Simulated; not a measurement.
# Atomic motion in the optical modes of AlInAs₂

AlInAs₂, trigonal, space group P3̄m1 (No. 164), with a = 3.839 Å and c = 6.418 Å. The arrows show how the atoms move in one of the vibrations at the zone centre; half a period later all arrows turn round. Modes computed with PBEsol by density-functional perturbation theory on 3 × 3 × 2 wavevectors (a plane-wave cutoff of 420 eV and 12 × 12 × 6 k-points), at the computed lattice constants.

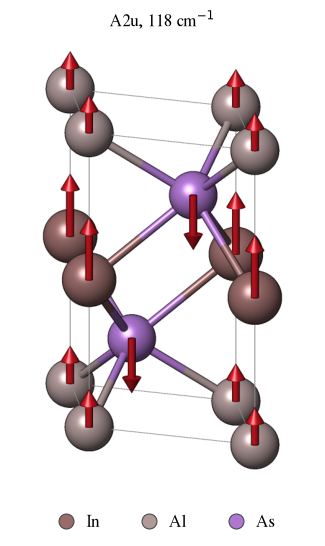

The A2u mode at 118 cm⁻¹: In has 48 % of the kinetic energy.

The structure was drawn up for calculations; no measured crystal of this kind stands behind it.

Run time: 16 min on 4 threads of Arm Neoverse V1, shared host (DFPT phonons, PBEsol, AlInAs2, 4 atoms, k-mesh 12×12×6, cutoff 420 eV, q-mesh 3×3×2).
